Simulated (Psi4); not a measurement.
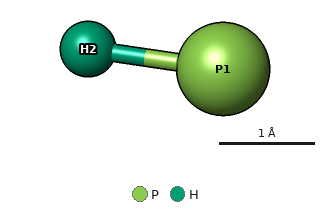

*The structure as given in the input (ball-and-stick view, seen at a tilt; atoms are numbered from 1 in the order of the input).*

Bond lengths as drawn: H–P 1.48 Å.

# PH: frequency calculation (part 1 of 3)

The run: frequency calculation of PH, multiplicity 3, SMILES [PH]. Method and program: PBE/3-21G, UKS, dispersion D3(BJ) (Psi4 1.11).

The geometry was optimised with PBE/3-21G.

## Input (calc.inp)
```
memory 1.6 GB

molecule {
  0 3
  P
  H 1 R2

  R2 = 1.476736
}

set reference uks
set t 298.15
set rotational_symmetry_number 1

frequency("pbe-d3bj2b/3-21G")
```

Run on 1 thread of Intel Xeon @ 2.50GHz (Skylake/Cascade Lake), 12 GiB of memory available, shared host.

Launched with:
```bash
psi4 -n 1 calc.inp calc.out
```

## Output
```
Psi4 1.11 release

         ----------------------------------------------------------
                                   FINDIF
         ----------------------------------------------------------

  Using finite-differences of gradients to determine vibrational frequencies and
  normal modes. Resulting frequencies are only valid at stationary points.
    Generating geometries for use with 3-point formula.
    Displacement size will be 5.00e-03.
    Number of atoms is 2.
    Number of irreps is 4.
    Number of SALCs is 3.
    Translations projected? 1. Rotations projected? 0.
    Index of SALCs per irrep:
      1 :  0
      2 :
      3 :  1
      4 :  2
    Number of SALCs per irrep:
      Irrep 1: 1
      Irrep 2: 0
      Irrep 3: 1
      Irrep 4: 1
    Number of geometries (including reference) is 5.
    Number of displacements per irrep:
      Irrep 1: 2
      Irrep 2: 0
      Irrep 3: 1
      Irrep 4: 1
 5 displacements needed ...

  //>>>>>>>>>>>>>>>>>>>>>>>>>>>>>>>>>>>//
  //    FiniteDifference Computations  //
  //<<<<<<<<<<<<<<<<<<<<<<<<<<<<<<<<<<<//

    -----------------------------------------------------------------------
                               Psi4 1.11 release

    h
    h
    h

    -----------------------------------------------------------------------

    Memory:     1.5 GiB
    Threads:    1
                ecpint, einsums, f̶o̶r̶t̶e̶, gauxc, gcp, g̶d̶m̶a̶, geometric, g̶p̶u̶_̶d̶f̶c̶c̶,
                i̶n̶t̶e̶g̶r̶a̶t̶o̶r̶x̶x̶, i̶p̶i̶, libefp, m̶d̶i̶, m̶p̶2̶d̶, m̶r̶c̶c̶, ooo,
                o̶p̶e̶n̶f̶e̶r̶m̶i̶o̶n̶p̶s̶i̶4̶, pcmsolver, p̶s̶i̶4̶f̶o̶c̶k̶c̶i̶, p̶s̶i̶x̶a̶s̶,
                p̶y̶e̶i̶n̶s̶u̶m̶s̶, r̶e̶s̶p̶, s̶i̶m̶i̶n̶t̶, s̶n̶s̶m̶p̶2̶,
                v̶2̶r̶d̶m̶_̶c̶a̶s̶s̶c̶f̶

gradient() will perform analytic gradient computation.

   => Loading Basis Set <=

    Name: 3-21G
    Role: ORBITAL
    Keyword: BASIS

   => PBE-D3(BJ): Empirical Dispersion <=

        s6 =       1.000000
        s8 =       0.787500
        a1 =       0.428900
        a2 =       4.440700

         ---------------------------------------------------------
                                   SCF
                              UKS Reference
                        1 Threads,   1525 MiB Core
         ---------------------------------------------------------

  ==> Geometry <==

    Molecular point group: c2v
    Full point group: C_inf_v

    Geometry (in Bohr), charge = 0, multiplicity = 3:

       Center              X                  Y                   Z               Mass
    ------------   -----------------  -----------------  -----------------  -----------------
         P            0.000000000000     0.000000000000    -0.087940080647    30.973761998420
         H            0.000000000000     0.000000000000     2.702686518957     1.007825032230

  Running in c2v symmetry.

  Rotational constants: A = ************  B =      7.91975  C =      7.91975 [cm^-1]
  Rotational constants: A = ************  B = 237428.24799  C = 237428.24799 [MHz]
  Nuclear repulsion =    5.375136896540750

  Charge       = 0
  Multiplicity = 3
  Electrons    = 16
  Nalpha       = 9
  Nbeta        = 7

  ==> Algorithm <==

  SCF Algorithm Type is DF.
  DIIS enabled.
  MOM disabled.
  Fractional occupation disabled.
  Guess Type is SAD.
  Energy threshold   = 1.00e-08
  Density threshold  = 1.00e-08
  Integral threshold = 1.00e-12

  ==> Primary Basis <==

  Basis Set: 3-21G
    Blend: 3-21G
    Number of shells: 9
    Number of basis functions: 15
    Number of Cartesian functions: 15
    Spherical Harmonics?: false
    Max angular momentum: 1

  ==> DFT Potential <==

   => LibXC <=

    Version 7.1.2

   => Composite Functional: PBE-D3BJ2B <=

    PBE GGA Exchange-Correlation Functional

    Deriv               =              1
    GGA                 =           TRUE
    Meta                =          FALSE

    Exchange Hybrid     =          FALSE
    MP2 Hybrid          =          FALSE

   => Exchange Functionals <=

    1.0000     XC_GGA_X_PBE

   => Correlation Functionals <=

    1.0000     XC_GGA_C_PBE

   => LibXC Density Thresholds  <==

    XC_GGA_C_PBE:  1.00E-12
    XC_GGA_X_PBE:  1.00E-15

   => Molecular Quadrature <=

    Radial Scheme          =       TREUTLER
    Pruning Scheme         =           NONE
    Nuclear Scheme         =       TREUTLER

    Blocking Scheme        =         OCTREE
    BS radius alpha        =              1
    Pruning alpha          =              1
    Radial Points          =             75
    Spherical Points       =            302
    Total Points           =          42631
    Total Blocks           =            382
    Max Points             =            256
    Max Functions          =             15
    Weights Tolerance      =       1.00E-15

   => Loading Basis Set <=

    Name: (3-21G AUX)
    Role: JKFIT
    Keyword: DF_BASIS_SCF

  ==> Integral Setup <==

  DFHelper Memory: AOs need 0.001 GiB; user supplied 1.101 GiB.
  SCF_SUBTYPE=INCORE selected. In-core MEM_DF algorithm will be used.
  Using in-core AOs.

  ==> MemDFJK: Density-Fitted J/K Matrices <==

    J tasked:                   Yes
    K tasked:                    No
    wK tasked:                   No
    Memory [MiB]:              1127
    Algorithm:                 Core
    Schwarz Cutoff:           1E-12
    Mask sparsity (%):       0.0000
    Fitting Condition:        1E-10

   => Auxiliary Basis Set <=

  Basis Set: (3-21G AUX)
    Blend: DEF2-UNIVERSAL-JKFIT
    Number of shells: 44
    Number of basis functions: 175
    Number of Cartesian functions: 175
    Spherical Harmonics?: false
    Max angular momentum: 4

  Cached 100.0% of DFT collocation blocks in 0.017 [GiB].

  Minimum eigenvalue in the overlap matrix is 7.5569534400E-02.
  Reciprocal condition number of the overlap matrix is 2.6854949653E-02.
    Using symmetric orthogonalization.

  ==> Pre-Iterations <==

  SCF Guess: Superposition of Atomic Densities via on-the-fly atomic UHF (no occupation information).

   -------------------------
    Irrep   Nso     Nmo
   -------------------------
     A1         9       9
     A2         0       0
     B1         3       3
     B2         3       3
   -------------------------
    Total      15      15
   -------------------------

  ==> Iterations <==

                           Total Energy        Delta E     RMS |[F,P]|

   @DF-UKS iter SAD:  -339.67211025131132   -3.39672e+02   0.00000e+00
   @DF-UKS iter   1:  -339.95000474278612   -2.77894e-01   1.58019e-02 DIIS/ADIIS
   @DF-UKS iter   2:  -339.95423015851122   -4.22542e-03   1.31586e-02 DIIS/ADIIS
   @DF-UKS iter   3:  -339.96718141157919   -1.29513e-02   1.89564e-03 DIIS/ADIIS
   @DF-UKS iter   4:  -339.96757407418465   -3.92663e-04   2.06331e-04 DIIS/ADIIS
   @DF-UKS iter   5:  -339.96758076563623   -6.69145e-06   3.64961e-05 DIIS
   @DF-UKS iter   6:  -339.96758104082539   -2.75189e-07   4.71469e-06 DIIS
   @DF-UKS iter   7:  -339.96758104616953   -5.34413e-09   3.47933e-07 DIIS
   @DF-UKS iter   8:  -339.96758104619778   -2.82512e-11   3.37593e-08 DIIS
   @DF-UKS iter   9:  -339.96758104619806   -2.84217e-13   1.64594e-09 DIIS
  Energy and wave function converged.

  ==> Post-Iterations <==

   Electrons on quadrature grid:
      Nalpha   =    8.9999999764 ; deviation = -2.359e-08
      Nbeta    =    6.9999999742 ; deviation = -2.576e-08
      Ntotal   =   15.9999999506 ; deviation = -4.936e-08

   @Spin Contamination Metric:   3.072360663E-03
   @S^2 Expected:                2.000000000E+00
   @S^2 Observed:                2.003072361E+00
   @S   Expected:                1.000000000E+00
   @S   Observed:                1.000000000E+00

    Orbital Energies [Eh]
    ---------------------

    Alpha Occupied:

       1A1   -75.788077     2A1    -6.284171     1B2    -4.507916
       1B1    -4.507916     3A1    -4.502903     4A1    -0.566214
       5A1    -0.307978     2B1    -0.224452     2B2    -0.224452

    Alpha Virtual:

       6A1     0.018965     7A1     0.338470     3B2     0.390280
       3B1     0.390280     8A1     0.397314     9A1     0.919190

    Beta Occupied:

       1A1   -75.781007     2A1    -6.276065     3A1    -4.497887
       1B2    -4.495101     1B1    -4.495101     4A1    -0.512491
       5A1    -0.282661

    Beta Virtual:

       2B1    -0.143481     2B2    -0.143481     6A1     0.040726
       7A1     0.388079     8A1     0.418479     3B2     0.444142
       3B1     0.444142     9A1     0.917113

    Final Occupation by Irrep:
             A1    A2    B1    B2
    DOCC [     5,    0,    1,    1 ]
    SOCC [     0,    0,    1,    1 ]
    NA   [     5,    0,    2,    2 ]
    NB   [     5,    0,    1,    1 ]

  @DF-UKS Final Energy:  -339.96758104619806

   => Energetics <=

    Nuclear Repulsion Energy =              5.3751368965407496
    One-Electron Energy =                -480.9120716145326924
    Two-Electron Energy =                 158.8910075203002066
    DFT Exchange-Correlation Energy =     -23.3212496455026859
    Empirical Dispersion Energy =          -0.0004042030036367
    VV10 Nonlocal Energy =                  0.0000000000000000
    Total Energy =                       -339.9675810461980632

  UHF NO Occupations:
  HONO-2 :    5 A1 1.9985014
  HONO-1 :    2 B1 1.0000000
  HONO-0 :    2 B2 1.0000000
  LUNO+0 :    6 A1 0.0014986
  LUNO+1 :    7 A1 0.0000384
  LUNO+2 :    3 B1 0.0000002
  LUNO+3 :    3 B2 0.0000002

Computation Completed

Properties will be evaluated at   0.000000,   0.000000,   0.000000 [a0]

Properties computed using the SCF density matrix

 Multipole Moments:

 ------------------------------------------------------------------------------------
     Multipole            Electronic (a.u.)      Nuclear  (a.u.)        Total (a.u.)
 ------------------------------------------------------------------------------------

 L = 1.  Multiply by 2.5417464519 to convert [e a0] to [Debye]
 Dipole X            :          0.0000000            0.0000000            0.0000000
 Dipole Y            :          0.0000000            0.0000000            0.0000000
 Dipole Z            :         -1.0696651            1.3835853            0.3139202
 Magnitude           :                                                    0.3139202

 ------------------------------------------------------------------------------------

	total time  =          2 seconds =       0.03 minutes

         ------------------------------------------------------------
                                   SCF GRAD
         ------------------------------------------------------------

  ==> Geometry <==

    Molecular point group: c2v
    Full point group: C_inf_v

    Geometry (in Bohr), charge = 0, multiplicity = 3:

       Center              X                  Y                   Z               Mass
    ------------   -----------------  -----------------  -----------------  -----------------
         P            0.000000000000     0.000000000000    -0.087940080647    30.973761998420
         H            0.000000000000     0.000000000000     2.702686518957     1.007825032230

  Nuclear repulsion =    5.375136896540750

  ==> Basis Set <==

  Basis Set: 3-21G
    Blend: 3-21G
    Number of shells: 9
    Number of basis functions: 15
    Number of Cartesian functions: 15
    Spherical Harmonics?: false
    Max angular momentum: 1

  ==> DFJKGrad: Density-Fitted SCF Gradients <==

    Gradient:                    1
    J tasked:                  Yes
    K tasked:                   No
    wK tasked:                  No
    Integrals threads:           1
    Memory [MiB]:             1144
    Schwarz Cutoff:          1E-12
    Fitting Condition:       1E-10

   => Auxiliary Basis Set <=

  Basis Set: (3-21G AUX)
    Blend: DEF2-UNIVERSAL-JKFIT
    Number of shells: 44
    Number of basis functions: 175
    Number of Cartesian functions: 175
    Spherical Harmonics?: false
    Max angular momentum: 4

   => Molecular Quadrature <=

    Radial Scheme          =       TREUTLER
    Pruning Scheme         =           NONE
    Nuclear Scheme         =       TREUTLER

    Blocking Scheme        =         OCTREE
    BS radius alpha        =              1
    Pruning alpha          =              1
    Radial Points          =             75
    Spherical Points       =            302
    Total Points           =          42631
    Total Blocks           =            382
    Max Points             =            256
    Max Functions          =             15
    Weights Tolerance      =       1.00E-15

  -Total Gradient:
     Atom            X                  Y                   Z
    ------   -----------------  -----------------  -----------------
       1        0.000000000000    -0.000000000000     0.000165675966
       2        0.000000000000    -0.000000000000    -0.000181501571

	total time  =          1 seconds =       0.02 minutes

    Psi4 run time: 0:00:02.55

    -----------------------------------------------------------------------
                               Psi4 1.11 release

    h
    h
    h

    -----------------------------------------------------------------------

    Memory:     1.5 GiB
    Threads:    1
                ecpint, einsums, f̶o̶r̶t̶e̶, gauxc, gcp, g̶d̶m̶a̶, geometric, g̶p̶u̶_̶d̶f̶c̶c̶,
                i̶n̶t̶e̶g̶r̶a̶t̶o̶r̶x̶x̶, i̶p̶i̶, libefp, m̶d̶i̶, m̶p̶2̶d̶, m̶r̶c̶c̶, ooo,
                o̶p̶e̶n̶f̶e̶r̶m̶i̶o̶n̶p̶s̶i̶4̶, pcmsolver, p̶s̶i̶4̶f̶o̶c̶k̶c̶i̶, p̶s̶i̶x̶a̶s̶,
                p̶y̶e̶i̶n̶s̶u̶m̶s̶, r̶e̶s̶p̶, s̶i̶m̶i̶n̶t̶, s̶n̶s̶m̶p̶2̶,
                v̶2̶r̶d̶m̶_̶c̶a̶s̶s̶c̶f̶

gradient() will perform analytic gradient computation.

  ==> Geometry <==

    Molecular point group: c2v
    Full point group: C_inf_v

    Geometry (in Bohr), charge = 0, multiplicity = 3:

       Center              X                  Y                   Z               Mass
    ------------   -----------------  -----------------  -----------------  -----------------
         P            0.000000000000     0.000000000000    -0.088099564085    30.973761998420
         H            0.000000000000     0.000000000000     2.707587967039     1.007825032230

  Running in c2v symmetry.

  Rotational constants: A = ************  B =      7.89111  C =      7.89111 [cm^-1]
  Rotational constants: A = ************  B = 236569.41060  C = 236569.41060 [MHz]
  Nuclear repulsion =    5.365406481592620

  Charge       = 0
  Multiplicity = 3
  Electrons    = 16
  Nalpha       = 9
  Nbeta        = 7

   => Molecular Quadrature <=

    Radial Scheme          =       TREUTLER
    Pruning Scheme         =           NONE
    Nuclear Scheme         =       TREUTLER

    Blocking Scheme        =         OCTREE
    BS radius alpha        =              1
    Pruning alpha          =              1
    Radial Points          =             75
    Spherical Points       =            302
    Total Points           =          42631
    Total Blocks           =            383
    Max Points             =            253
    Max Functions          =             15
    Weights Tolerance      =       1.00E-15

   => Auxiliary Basis Set <=
```

Cost: the Psi4 run behind this (2 atoms in its input) took 13 s of wall time on one thread of Intel Xeon Platinum 8259CL (Skylake/Cascade Lake). The machine was shared with other jobs, which can slow a run.
